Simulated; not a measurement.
# Ge2Sb: candidate structures, part 3 of 4

Aim: relax 2 candidate structures of Ge2Sb by the same steps and rank them by energy.

DFT PBE, scalar-relativistic, plane waves, PAW. The steps go on from the part before.

## (4) Relaxing cell and atoms (candidate A)

input.yaml

```yaml
crystal:
  lattice:
    - [0.0, 3.4167532338, 3.4167532338]
    - [3.4167532338, 0.0, 3.4167532338]
    - [3.4167532338, 3.4167532338, 0.0]
  atoms:
    - { symbol: Ge, position: [0.25, 0.25, 0.25] }
    - { symbol: Ge, position: [0.75, 0.75, 0.75] }
    - { symbol: Sb, position: [0.0, 0.0, 0.0] }
basis:
  ecutwfc: 420
kpoints:
  mp_grid: { grid: [12, 12, 12] }
hamiltonian:
  xc: pbe
scf:
  occupations: { method: gaussian, width: 0.1 }
output:
  forces: true
  stress: true
  eigenvalues: true
relax:
  adjacent_minimum: "off"
  f_tol: 0.01
  max_steps: 80
  cell: { stress_tol: 0.05 }
```

Run with:

```sh
$ dft run input.yaml --threads 1 --pin off --max-ram 2560MiB --backend cpu --events-out ev --progress --plain --runs-dir out
```

Standard output (excerpt; [...] marks lines left out):

```text
Warning: RAYON_NUM_THREADS=1 ignored (pool sized by the plan → 1); use --threads N
[...]
Pseudopotentials: kind: paw
Pseudopotential: Ge, paw, valence charge 14, recommended cutoff 420 eV (normal), Ge.paw
Pseudopotential: Sb, paw, valence charge 15, recommended cutoff 420 eV (normal), Sb.paw
Functional definition: PBE
[...]
Crystal: 3 atoms, lattice volume = 79.776 Å³
[...]
  cell:  # Å, volume = 80.0799 Å³
    - [-6.050754289063514e-35, 3.4210894746538347, 3.4210894746538347]
    - [3.4210894746538347, -5.73229353700754e-35, 3.4210894746538347]
    - [3.4210894746538347, 3.4210894746538347, -1.592303760279872e-35]
  atoms:
    - { symbol: Ge, position: [0.25, 0.25, 0.25] }
    - { symbol: Ge, position: [0.75, 0.75, 0.75] }
    - { symbol: Sb, position: [-2.740074805305762e-36, 3.914392579008277e-37, -1.7614766605537095e-35] }
```

Wall time 25 s (1 thread of Arm Neoverse V2, shared host); peak memory 0.44 GiB.

Step by step:

```csv
step,E - E(step 1) (eV/cell),largest force component (eV/Å),pressure (GPa),volume (Å³)
1,0.0000,0.0000,0.15,79.78
2,-0.0001,0.0000,-0.04,80.08
3,-0.0001,0.0000,-0.04,80.08
```

Step 1 is the start. Step 3 repeats the geometry before it on a plane-wave basis chosen anew for that cell, so its energy need not be comparable with the rows above.

Lengths and angles in the start's conventional setting:

|  | before | after | change |
| --- | --- | --- | --- |
| a (Å) | 6.834 | 6.842 | +0.1 % |
| b (Å) | 6.834 | 6.842 | +0.1 % |
| c (Å) | 6.834 | 6.842 | +0.1 % |
| volume (Å³/atom) | 26.59 | 26.69 | +0.4 % |
| shortest distance (Å) | 2.959 | 2.963 | +0.1 % |
| space group (0.01 Å) | Fm-3m | Fm-3m | same |

Forces and stress were held to the start's 48 operations: a distortion of lower symmetry was not tested.

## (5) Candidate B: anti-CaC2 type (I4/mmm, No. 139)

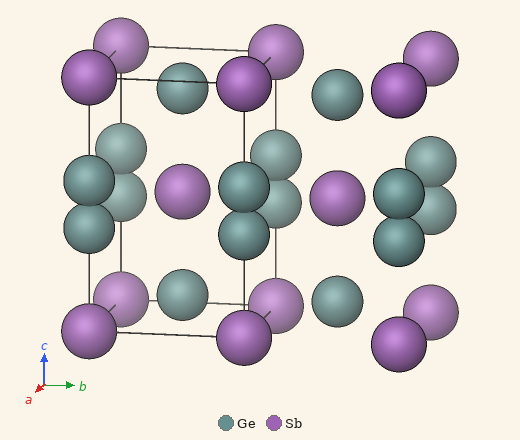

The start of candidate B, seen slightly off an axis (germanium teal, antimony purple); 1×2×1 cells, with atoms on the faces drawn twice.

```cif
data_structure
_symmetry_space_group_name_H-M 'I4/mmm'
_symmetry_Int_Tables_number 139
_cell_length_a 4.3331
_cell_length_b 4.3331
_cell_length_c 7.1068
_cell_angle_alpha 90.000
_cell_angle_beta 90.000
_cell_angle_gamma 90.000
_cell_volume 133.44
loop_
_atom_site_label
_atom_site_type_symbol
_atom_site_symmetry_multiplicity
_atom_site_Wyckoff_symbol
_atom_site_fract_x
_atom_site_fract_y
_atom_site_fract_z
_atom_site_occupancy
Ge1 Ge 4 e 0.50000 0.50000 0.09300 1
Sb1 Sb 2 a 0.00000 0.00000 0.00000 1
```

## (6) Probe: one point at the start (candidate B)

input.yaml

```yaml
crystal:
  lattice:
    - [-2.1665645159, 2.1665645159, 3.553388589]
    - [2.1665645159, -2.1665645159, 3.553388589]
    - [2.1665645159, 2.1665645159, -3.553388589]
  atoms:
    - { symbol: Ge, position: [0.593, 0.593, 0.0] }
    - { symbol: Ge, position: [0.407, 0.407, 0.0] }
    - { symbol: Sb, position: [0.0, 0.0, 0.0] }
basis:
  ecutwfc: 420
kpoints:
  mp_grid: { grid: [6, 6, 6] }
hamiltonian:
  xc: pbe
scf:
  occupations: { method: gaussian, width: 0.1 }
  lower_state_search: "off"
output:
  forces: true
  stress: true
  eigenvalues: true
```

Run with:

```sh
$ dft run input.yaml --threads 1 --pin off --max-ram 2560MiB --backend cpu --events-out ev --progress --plain --runs-dir out
```

Standard output (excerpt; [...] marks lines left out):

```text
[...]
SCF converged after 6 iterations
Free energy (F): -15044.590918 eV
[...]
E sigma→0 (E₀):  -15044.584935 eV
Entropy (-TS):   -0.011964 eV (-3.988 meV/atom)
Fermi energy:    11.013094 eV
[...]
--- Forces (eV/Å), atoms counted from 1 ---
  atom   1  Ge     0.00000000    -0.00000000   106.81316091
  atom   2  Ge     0.00000000    -0.00000000  -106.81316091
  atom   3  Sb    -0.00000000     0.00000000    -0.00000000
[...]
--- Stress (GPa, compression-positive) ---
        8.352917       0.000000       0.000000
        0.000000       8.352917       0.000000
        0.000000       0.000000     345.761970
  P = ⅓ Tr σ = 120.8226 GPa (1208.226 kbar)
--- Band table (eV; the first three rows and the last of 30) ---
[... band rows left out ...]
[...]
```

Run time: 2.8 s. Hardware: 1 thread of Arm Neoverse V2, shared host; peak memory 0.35 GiB.

From the probe: pressure 120.8 GPa, largest force 106.81 eV/Å, gap on this mesh none (metal). With stress or forces this large, a rough relaxation on a coarse mesh goes ahead of the careful one.

## (7) Coarse relaxation (candidate B)

input.yaml: that of step 6 with these lines changed.

```diff
@@ -22 +22,6 @@
   eigenvalues: true
+relax:
+  adjacent_minimum: "off"
+  f_tol: 0.04
+  max_steps: 70
+  cell: { stress_tol: 0.4 }
```

Run with:

```sh
$ dft run input.yaml --threads 1 --pin off --max-ram 2560MiB --backend cpu --events-out ev --progress --plain --runs-dir out
```

Standard output:

```text
Warning: RAYON_NUM_THREADS=1 ignored (pool sized by the plan → 1); use --threads N
[... 9 set-up lines as earlier in the session ...]
Crystal: 3 atoms, lattice volume = 66.718 Å³
Basis set: ecut = 420 eV, 1291 PW (Γ), exchange–correlation on 64×64×64 points (8 copies of the dense FFT grid, shifted against one another)
Bands: 26, of which v1, the nominal top of the filled ones, is band 22 counted from 1 (21 counted from 0)
Symmetry: 16 space group operations
Space group: I4/mmm (ITA 139), of the structure as read, at distance tolerance 4.1e-5 Å
k-points: 30 of 216
[... 8 set-up lines as earlier in the session ...]
SCF iter   1: F=—  HF=-15044.639598 eV  |F-HF|=—  |Δ(HF+E_count)|=         —  Δρ=2.36e-2  dr2=1.72e-1  ethr=1.77e-3  ⟨swp⟩=6.0  Hψ=3396  notcnv=0
preconditioner: auto → none  [insulator: Δε(μ)=0.099 eV  Ē_g=8.819 eV  σ=0.100 eV  W_gap=0.52  n_scr=14 (ndim 8)  ℏωp=16.4 eV  f_vac=0.009  D(μ)=1.95/eV (n_scr^D=14)  ε∞_Penn≈4.5]
SCF iter   2: F=—  HF=-15044.585227 eV  |F-HF|=—  |Δ(HF+E_count)|=   5.44e-2  Δρ=7.18e-3  dr2=1.94e-2  ethr=4.00e-4  ⟨swp⟩=2.0  Hψ=1787  notcnv=0  defer=13
SCF iter   3: F=—  HF=-15044.588937 eV  |F-HF|=—  |Δ(HF+E_count)|=   3.71e-3  Δρ=3.69e-3  dr2=3.63e-3  ethr=4.51e-5  ⟨swp⟩=2.6  Hψ=1323  notcnv=0  defer=13
SCF iter   4: F=—  HF=-15044.590905 eV  |F-HF|=—  |Δ(HF+E_count)|=   1.97e-3  Δρ=2.52e-4  dr2=3.18e-5  ethr=8.43e-6  ⟨swp⟩=2.6  Hψ=1383  notcnv=0  defer=13
SCF iter   5: F=—  HF=-15044.590917 eV  |F-HF|=—  |Δ(HF+E_count)|=   1.21e-5  Δρ=8.28e-5  dr2=3.76e-6  ethr=7.38e-8  ⟨swp⟩=2.0  Hψ=1417  notcnv=0  defer=13
SCF iter   6: F=-15044.590918 eV  HF=-15044.590917 eV  |F-HF|=1.30e-7  |Δ(HF+E_count)|=   2.46e-7  Δρ=1.59e-5  dr2=8.44e-8  ethr=2.33e-10  ⟨swp⟩=6.7  Hψ=4366  notcnv=0
SCF 1 converged in 6 iterations: F = -15044.590918 eV  dr2 = 8.44e-8
relax step   1: F+E_penalty+E_count = -15044.59091762 eV  Δ(F+E_penalty+E_count) = +0.000e0 eV  max|allowed force component| = 1.068e2 eV/Å  Δτ_max = 0.0000 Å  P = +120.823 GPa  Ω = 66.718 Å³  (6 SCF iters, dr2 threshold 1.00e-7 eV, accepted)
Crystal: 3 atoms, lattice volume = 68.080 Å³
Basis set: ecut = 420 eV, 1309 PW (Γ), exchange–correlation on 64×64×64 points (8 copies of the dense FFT grid, shifted against one another)
[... 2 set-up lines as earlier in the session ...]
iter 1 solved again at ethr=6.88e-4 eV; its pass at ethr=3.10e-3 eV (dr2=2.96e-1 eV) is discarded
SCF iter   1: F=—  HF=-15067.751563 eV  |F-HF|=—  |Δ(HF+E_count)|=         —  Δρ=2.48e-2  dr2=2.92e-1  ethr=6.88e-4  ⟨swp⟩=1.0  Hψ=4589  notcnv=0
preconditioner: auto → Kerker (q_TF=auto, 2.527 Å⁻¹)  [metal: Δε(μ)=0.091 eV  Ē_g=23.164 eV  σ=0.100 eV  W_gap=0.42  n_scr=14 (ndim 8)  ℏωp=29.5 eV  f_vac=0.006  D(μ)=1.21/eV (n_scr^D=10)]
SCF iter   2: F=—  HF=-15067.783231 eV  |F-HF|=—  |Δ(HF+E_count)|=   3.17e-2  Δρ=1.65e-2  dr2=1.31e-1  ethr=6.80e-4  ⟨swp⟩=2.0  Hψ=1409  notcnv=0
SCF iter   3: F=—  HF=-15067.809637 eV  |F-HF|=—  |Δ(HF+E_count)|=   2.64e-2  Δρ=4.24e-3  dr2=2.18e-2  ethr=3.04e-4  ⟨swp⟩=2.0  Hψ=1424  notcnv=0  defer=2
SCF iter   4: F=—  HF=-15067.802087 eV  |F-HF|=—  |Δ(HF+E_count)|=   7.55e-3  Δρ=1.63e-3  dr2=3.10e-3  ethr=5.08e-5  ⟨swp⟩=2.0  Hψ=1282  notcnv=0  defer=2
SCF iter   5: F=—  HF=-15067.801902 eV  |F-HF|=—  |Δ(HF+E_count)|=   1.85e-4  Δρ=5.14e-4  dr2=3.08e-4  ethr=7.21e-6  ⟨swp⟩=2.0  Hψ=1285  notcnv=0  defer=2
SCF iter   6: F=—  HF=-15067.801913 eV  |F-HF|=—  |Δ(HF+E_count)|=   1.11e-5  Δρ=1.36e-4  dr2=1.54e-5  ethr=7.16e-7  ⟨swp⟩=2.0  Hψ=925  notcnv=0  defer=2
SCF iter   7: F=—  HF=-15067.801934 eV  |F-HF|=—  |Δ(HF+E_count)|=   2.10e-5  Δρ=3.74e-5  dr2=9.89e-7  ethr=3.58e-8  ⟨swp⟩=2.0  Hψ=971  notcnv=0  defer=2
SCF iter   8: F=-15067.801935 eV  HF=-15067.801935 eV  |F-HF|=4.06e-8  |Δ(HF+E_count)|=   1.04e-6  Δρ=1.12e-5  dr2=7.11e-8  ethr=6.98e-10  ⟨swp⟩=6.0  Hψ=3126  notcnv=0
SCF 2 converged in 8 iterations: F = -15067.801935 eV  dr2 = 7.11e-8
relax step   2: F+E_penalty+E_count = -15067.80193509 eV  Δ(F+E_penalty+E_count) = -2.321e1 eV  max|allowed force component| = 2.187e1 eV/Å  Δτ_max = 0.1956 Å  P = +36.560 GPa  Ω = 68.080 Å³  energy of the carried Pulay correction = -5.937e-3 eV  (8 SCF iters, dr2 threshold 3.00e-7 eV, accepted)
Crystal: 3 atoms, lattice volume = 71.850 Å³
Basis set: ecut = 420 eV, 1389 PW (Γ), exchange–correlation on 64×64×64 points (8 copies of the dense FFT grid, shifted against one another)
iter 1 solved again at ethr=1.17e-4 eV; its pass at ethr=3.10e-3 eV (dr2=5.01e-2 eV) is discarded
SCF iter   1: F=—  HF=-15070.307904 eV  |F-HF|=—  |Δ(HF+E_count)|=         —  Δρ=7.03e-3  dr2=5.07e-2  ethr=1.17e-4  ⟨swp⟩=1.6  Hψ=4422  notcnv=0
preconditioner: auto → Kerker (q_TF=auto, 2.505 Å⁻¹)  [metal: Δε(μ)=0.029 eV  Ē_g=8.000 eV  σ=0.100 eV  W_gap=0.16  n_scr=14 (ndim 8)  ℏωp=15.8 eV  f_vac=0.002  D(μ)=2.43/eV (n_scr^D=14)]
SCF iter   2: F=—  HF=-15070.299853 eV  |F-HF|=—  |Δ(HF+E_count)|=   8.05e-3  Δρ=4.13e-3  dr2=1.78e-2  ethr=1.17e-4  ⟨swp⟩=1.0  Hψ=785  notcnv=0
SCF iter   3: F=—  HF=-15070.295310 eV  |F-HF|=—  |Δ(HF+E_count)|=   4.54e-3  Δρ=9.14e-4  dr2=6.01e-4  ethr=4.15e-5  ⟨swp⟩=2.0  Hψ=1272  notcnv=0
SCF iter   4: F=—  HF=-15070.295013 eV  |F-HF|=—  |Δ(HF+E_count)|=   2.97e-4  Δρ=3.92e-4  dr2=1.54e-4  ethr=1.40e-6  ⟨swp⟩=2.0  Hψ=1284  notcnv=0
SCF iter   5: F=—  HF=-15070.295043 eV  |F-HF|=—  |Δ(HF+E_count)|=   2.92e-5  Δρ=1.34e-4  dr2=2.47e-5  ethr=3.57e-7  ⟨swp⟩=2.2  Hψ=1257  notcnv=0
SCF iter   6: F=—  HF=-15070.295047 eV  |F-HF|=—  |Δ(HF+E_count)|=   4.31e-6  Δρ=3.34e-5  dr2=1.06e-6  ethr=5.75e-8  ⟨swp⟩=2.0  Hψ=961  notcnv=0
SCF iter   7: F=-15070.295048 eV  HF=-15070.295048 eV  |F-HF|=4.92e-8  |Δ(HF+E_count)|=   8.08e-7  Δρ=8.62e-6  dr2=6.09e-8  ethr=6.98e-10  ⟨swp⟩=5.9  Hψ=3108  notcnv=0
SCF 3 converged in 7 iterations: F = -15070.295048 eV  dr2 = 6.09e-8
relax step   3: F+E_penalty+E_count = -15070.29504785 eV  Δ(F+E_penalty+E_count) = -2.493e0 eV  max|allowed force component| = 1.266e1 eV/Å  Δτ_max = 0.0256 Å  P = +20.338 GPa  Ω = 71.850 Å³  energy of the carried Pulay correction = -2.177e-2 eV  (7 SCF iters, dr2 threshold 3.00e-7 eV, accepted)
[... from here on, the SCF cycles and remarks between the steps are left out ...]
relax step   4: F+E_penalty+E_count = -15072.10525776 eV  Δ(F+E_penalty+E_count) = -1.810e0 eV  max|allowed force component| = 5.348e0 eV/Å  Δτ_max = 0.0533 Å  P = +6.851 GPa  Ω = 76.084 Å³  energy of the carried Pulay correction = -3.856e-2 eV  (7 SCF iters, dr2 threshold 3.00e-7 eV, accepted)
relax step   5: F+E_penalty+E_count = -15072.90495921 eV  Δ(F+E_penalty+E_count) = -7.997e-1 eV  max|allowed force component| = 2.304e0 eV/Å  Δτ_max = 0.0441 Å  P = +1.837 GPa  Ω = 74.992 Å³  energy of the carried Pulay correction = -3.433e-2 eV  (7 SCF iters, dr2 threshold 3.00e-7 eV, accepted)
relax step   6: F+E_penalty+E_count = -15073.24396484 eV  Δ(F+E_penalty+E_count) = -3.390e-1 eV  max|allowed force component| = 9.930e-1 eV/Å  Δτ_max = 0.0439 Å  P = +1.170 GPa  Ω = 71.056 Å³  energy of the carried Pulay correction = -1.851e-2 eV  (6 SCF iters, dr2 threshold 3.00e-7 eV, accepted)
relax step   7: F+E_penalty+E_count = -15073.29677224 eV  Δ(F+E_penalty+E_count) = -5.281e-2 eV  max|allowed force component| = 6.930e-1 eV/Å  Δτ_max = 0.0257 Å  P = +1.002 GPa  Ω = 70.193 Å³  energy of the carried Pulay correction = -1.492e-2 eV  (6 SCF iters, dr2 threshold 3.00e-7 eV, accepted)
relax step   8: F+E_penalty+E_count = -15073.35590319 eV  Δ(F+E_penalty+E_count) = -5.913e-2 eV  max|allowed force component| = 4.672e-2 eV/Å  Δτ_max = 0.0881 Å  P = -1.515 GPa  Ω = 71.266 Å³  energy of the carried Pulay correction = -1.938e-2 eV  (7 SCF iters, dr2 threshold 3.00e-7 eV, accepted)
relax step   9: F+E_penalty+E_count = -15073.37626229 eV  Δ(F+E_penalty+E_count) = -2.036e-2 eV  max|allowed force component| = 1.037e-2 eV/Å  Δτ_max = 0.0183 Å  P = -0.207 GPa  Ω = 69.327 Å³  energy of the carried Pulay correction = -1.127e-2 eV  (6 SCF iters, dr2 threshold 3.00e-7 eV, accepted)
relax step  10: F+E_penalty+E_count = -15073.41648660 eV  Δ(F+E_penalty+E_count) = -4.022e-2 eV  max|allowed force component| = 1.211e-2 eV/Å  Δτ_max = 0.0000 Å  P = +0.136 GPa  Ω = 69.327 Å³  stress off target by 2.06e0 GPa  SCF on the basis re-selected at this cell (its energy is not comparable with the rows above)  (7 SCF iters)
relax step  11: F+E_penalty+E_count = -15073.42119055 eV  Δ(F+E_penalty+E_count) = -4.704e-3 eV  max|allowed force component| = 3.935e-2 eV/Å  Δτ_max = 0.0099 Å  P = +0.453 GPa  Ω = 68.030 Å³  energy of the carried Pulay correction = +2.435e-4 eV  (6 SCF iters, dr2 threshold 3.00e-7 eV, accepted)
relax step  12: F+E_penalty+E_count = -15073.42470249 eV  Δ(F+E_penalty+E_count) = -3.512e-3 eV  max|allowed force component| = 1.578e-2 eV/Å  Δτ_max = 0.0004 Å  P = +0.132 GPa  Ω = 68.739 Å³  energy of the carried Pulay correction = +1.132e-4 eV  (5 SCF iters, dr2 threshold 3.00e-7 eV, accepted)
iter 1 solved again at ethr=1.22e-7 eV; its pass at ethr=3.10e-3 eV (dr2=5.25e-5 eV) is discarded
SCF iter   1: F=—  HF=-15073.423856 eV  |F-HF|=—  |Δ(HF+E_count)|=         —  Δρ=4.31e-4  dr2=2.78e-6  ethr=1.22e-7  ⟨swp⟩=2.8  Hψ=5013  notcnv=0
preconditioner: auto → Kerker (q_TF=auto, 2.523 Å⁻¹)  [metal: Δε(μ)=0.040 eV  Ē_g=22.487 eV  σ=0.100 eV  W_gap=0.22  n_scr=14 (ndim 8)  ℏωp=29.4 eV  f_vac=0.000  D(μ)=2.37/eV (n_scr^D=14)]
SCF iter   2: F=—  HF=-15073.424399 eV  |F-HF|=—  |Δ(HF+E_count)|=   5.43e-4  Δρ=2.18e-4  dr2=7.08e-7  ethr=6.45e-9  ⟨swp⟩=1.3  Hψ=802  notcnv=0
SCF iter   3: F=—  HF=-15073.424583 eV  |F-HF|=—  |Δ(HF+E_count)|=   1.84e-4  Δρ=5.27e-6  dr2=9.64e-9  ethr=1.65e-9  ⟨swp⟩=1.0  Hψ=780  notcnv=0
SCF iter   4: F=—  HF=-15073.424583 eV  |F-HF|=—  |Δ(HF+E_count)|=   1.76e-8  Δρ=1.64e-6  dr2=2.10e-9  ethr=4.47e-12  ⟨swp⟩=5.7  Hψ=3091  notcnv=0
SCF iter   5: F=-15073.424583 eV  HF=-15073.424583 eV  |F-HF|=4.91e-10  |Δ(HF+E_count)|=  7.42e-10  Δρ=7.89e-7  dr2=5.30e-10  ethr=4.47e-12  ⟨swp⟩=3.9  Hψ=2121  notcnv=0
SCF 13 converged in 5 iterations: F = -15073.424583 eV  dr2 = 5.30e-10
relax step  13: F+E_penalty+E_count = -15073.42458320 eV  Δ(F+E_penalty+E_count) = +1.193e-4 eV  max|allowed force component| = 1.583e-2 eV/Å  Δτ_max = 0.0000 Å  P = +0.135 GPa  Ω = 68.739 Å³  stress off target by 2.92e-1 GPa  SCF on the basis re-selected at this cell (its energy is not comparable with the rows above)  (5 SCF iters)
basis re-selected at this cell: Δ(F+E_penalty+E_count) = +1.193e-4 eV, ΔP = +0.003 GPa vs the last step (what re-selecting the basis moved, of the pressure what is left beyond the Pulay correction that the steps carried, after the strain that the cell walked since its last selection, with what the two solves' SCF thresholds leave and, on support functions, any second-order correction that the steps lacked; it is no measure of the basis error at this ecutwfc). This SCF's stress stands 2.92e-1 GPa from its target on what of the cell is left free (relax.cell.stress_tol is 4.00e-1 GPa) and its largest allowed force component is 1.58e-2 eV/Å (relax.f_tol is 4.00e-2 eV/Å): within both
SCF converged after 5 iterations
Free energy (F): -15073.424583 eV
Harris-Foulkes:  -15073.424583 eV  (|F-HF|=4.91e-10)
Internal energy: -15073.412751 eV  (E = F + TS)
E sigma→0 (E₀):  -15073.418667 eV
Entropy (-TS):   -0.011832 eV (-3.944 meV/atom)
Fermi energy:    10.433648 eV
--- Per-component energies (eV) ---
  E_band       = -406.543556
  E_kinetic    = 425.584178
  E_local      = -5915.412888  (includes V_loc(G=0)·N_el)
  E_nonlocal   = 1190.631687
  E_hartree    = 2610.174230
  E_xc         = -289.034961
  E_vxc        = -224.381022  (∫ρ·V_xc dr)
  E_paw        = -8605.855442  (= ΣΔE_a)
  E_vpaw       = -1103.314249  (= ΣTr[D̂ρ^β])
  E_aug_tail   = 0.000547  (compensation charges beyond the density's cutoff)
  E_ewald      = -4489.500104
  E_smearing   = -0.011832  (= −TS)
  E_closure    = -0.000000  (closes the sum)
  Σ components = -15073.424583   (vs F -15073.424583, Δ=0.00e0)
--- Forces (eV/Å), atoms counted from 1 ---
  atom   1  Ge     0.00000000     0.00000000     0.01582975
  atom   2  Ge    -0.00000000    -0.00000000    -0.01582975
  atom   3  Sb     0.00000000     0.00000000     0.00000000
  max |Σ_I F_I| component: 6.94e-18 eV/Å
--- Stress (GPa, compression-positive) ---
        0.291800       0.000000      -0.000000
        0.000000       0.291800       0.000000
        0.000000      -0.000000      -0.178855
  P = ⅓ Tr σ = 0.1349 GPa (1.349 kbar)
--- Band table (eV; the first three rows and the last of 30) ---
  k-point 0: bands = ["-18.7450", "-18.7200", "-18.7200", "-18.7008", "-18.6927", "-14.3743", "-14.3509", "-14.3418", "-14.3397", "-14.3397", "-14.3340", "-14.3340", "-14.3238", "-14.3203", "-14.3077", "-2.2749", "4.8944", "5.0595", "7.6225", "7.9808", "9.3720", "9.3720", "10.1376", "10.1376", "14.7482", "15.1304"]
  k-point 1: bands = ["-18.7434", "-18.7208", "-18.7208", "-18.6964", "-18.6944", "-14.3768", "-14.3578", "-14.3402", "-14.3394", "-14.3372", "-14.3328", "-14.3323", "-14.3207", "-14.3201", "-14.3061", "-1.7744", "4.2654", "4.6906", "7.0507", "7.3481", "8.3126", "9.0948", "11.6841", "12.1531", "12.4134", "16.0908"]
  k-point 2: bands = ["-18.7403", "-18.7223", "-18.7222", "-18.6981", "-18.6877", "-14.3797", "-14.3606", "-14.3403", "-14.3377", "-14.3351", "-14.3330", "-14.3257", "-14.3225", "-14.3181", "-14.3067", "-0.3573", "3.1289", "3.6559", "7.0002", "7.2527", "7.8355", "8.1019", "8.4725", "14.2915", "14.3360", "17.0405"]
  k-point 29: bands = ["-18.7452", "-18.7197", "-18.7197", "-18.7009", "-18.6926", "-14.3882", "-14.3575", "-14.3575", "-14.3490", "-14.3444", "-14.3176", "-14.3148", "-14.3148", "-14.3097", "-14.3081", "-0.6583", "0.1783", "4.4803", "7.6876", "7.6876", "12.6029", "12.9342", "13.0927", "14.7296", "14.7626", "14.7626"]
--- Relaxed structure (11 steps of the walk, 11 accepted, 2 SCFs on fresh bases) ---
  F+E_penalty+E_count = -15073.42458320 eV   max|allowed force component| = 1.583e-2 eV/Å   (the final SCF, on the basis selected at the relaxed cell)
  cell:  # Å, volume = 68.7390 Å³
    - [-1.9850669668142795, 1.9850669668142795, 4.361066828082369]
    - [1.9850669668142795, -1.9850669668142795, 4.361066828082369]
    - [1.9850669668142795, 1.9850669668142795, -4.361066828082369]
  atoms:
    - { symbol: Ge, position: [0.6639240118690712, 0.6639240118690712, 5.477568880314121e-34] }
    - { symbol: Ge, position: [0.33607598813092876, 0.33607598813092876, 7.086671998533117e-34] }
    - { symbol: Sb, position: [-7.088903969596187e-18, -7.088903969596187e-18, -5.548305566656686e-34] }
```

It took 42 s on 1 thread of Arm Neoverse V2, shared host; peak memory 0.38 GiB.

Step by step:

```
step  energy from step 1 (eV/cell)  largest force component (eV/Å)  pressure (GPa)  volume (Å³)
   1                        0.0000                        106.8132          120.82        66.72
   2                      -23.2110                         21.8716           36.56        68.08
   3                      -25.7041                         12.6565           20.34        71.85
   4                      -27.5143                          5.3480            6.85        76.08
   5                      -28.3140                          2.3044            1.84        74.99
   6                      -28.6530                          0.9930            1.17        71.06
   7                      -28.7059                          0.6930            1.00        70.19
   8                      -28.7650                          0.0467           -1.52        71.27
   9                      -28.7853                          0.0104           -0.21        69.33
  10                      -28.8256                          0.0121            0.14        69.33
  11                      -28.8303                          0.0393            0.45        68.03
  12                      -28.8338                          0.0158            0.13        68.74
  13                      -28.8337                          0.0158            0.13        68.74
```

Step 1 is the start. Steps 10, 13 each repeat the geometry before them on a plane-wave basis chosen anew, so the energy can jump there without any move.

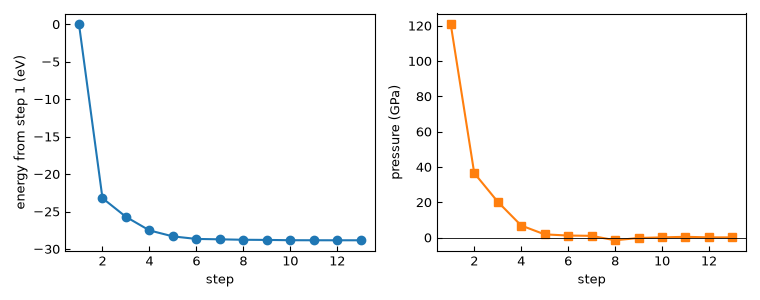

Energy and pressure along the relaxation.

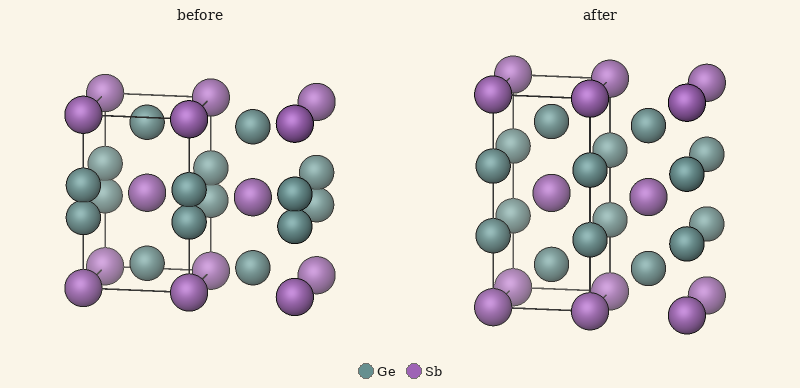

Before and after, at one scale.

Lengths and angles in the start's conventional setting:

|  | before | after | change |
| --- | --- | --- | --- |
| a (Å) | 4.333 | 3.970 | -8.4 % |
| b (Å) | 4.333 | 3.970 | -8.4 % |
| c (Å) | 7.107 | 8.722 | +22.7 % |
| volume (Å³/atom) | 22.24 | 22.91 | +3.0 % |
| shortest distance (Å) | 1.322 | 2.860 | +116.3 % |
| space group (0.01 Å) | I4/mmm | I4/mmm | same |

The run keeps the 16 symmetry operations of the start, so it could not have lowered the symmetry.

[end of part 3 of 4]
